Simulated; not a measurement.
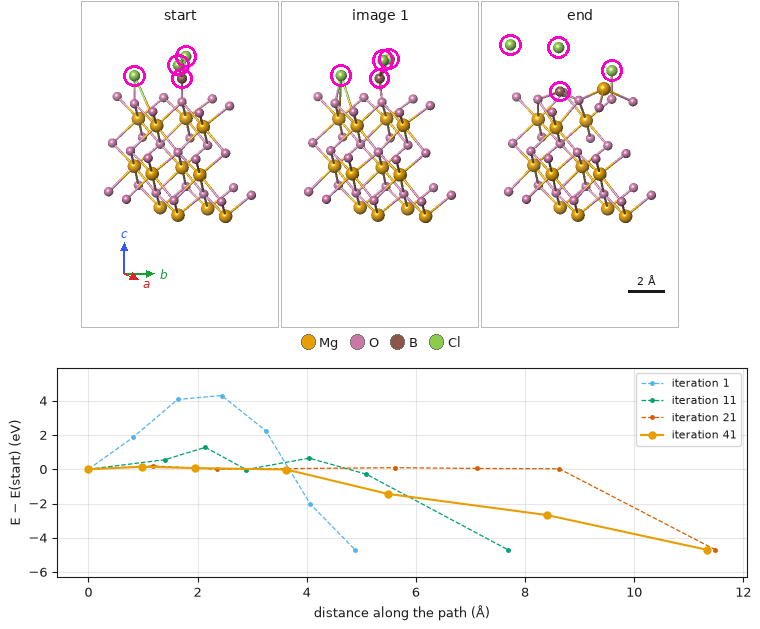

A nudged-elastic-band calculation for BCl3 on MgO(111) (28 atoms in the cell). Images are numbered from 0 (start) to 6 (end). The plot follows the band through its iterations. A ball-and-stick model of the simulation cell, with the vacuum cut short (origin moved), seen slightly off an axis. The atoms that move most are ringed. Bonds to atoms that aren't drawn are left out.

These are results of an electronic-structure code, DFT PBEsol, scalar-relativistic, plane waves, PAW, not measurements. Settings: plane-wave cutoff 420 eV; k-point mesh 2 × 2 × 1; Gaussian smearing 0.05 eV; 8 atoms held fixed; 5 movable images; climbing image; force threshold 0.05 eV/Å; iteration limit 41; starting path by image-dependent pair potential.

Question: Did the band converge, and can the barrier be trusted?

Answer: The result isn't final. The band hadn't converged when the run stopped after 41 iterations. The barrier read from it is provisional: over the last two iterations the highest image moved from 0.19 eV to 0.15 eV. The first iteration put the highest image at 4.31 eV. The energy climbs by 0.15 eV to image 1 and then falls by 4.84 eV, so the end point sits at −4.70 eV.

Limits of the set-up: the periodic images lie only 5.5 Å apart, so the values are limited by the cell's size.

Cost: 56 min on 2 threads of Arm Neoverse V1, on a shared host, peak memory 1.6 GiB.

PAW datasets: the set soft_1.
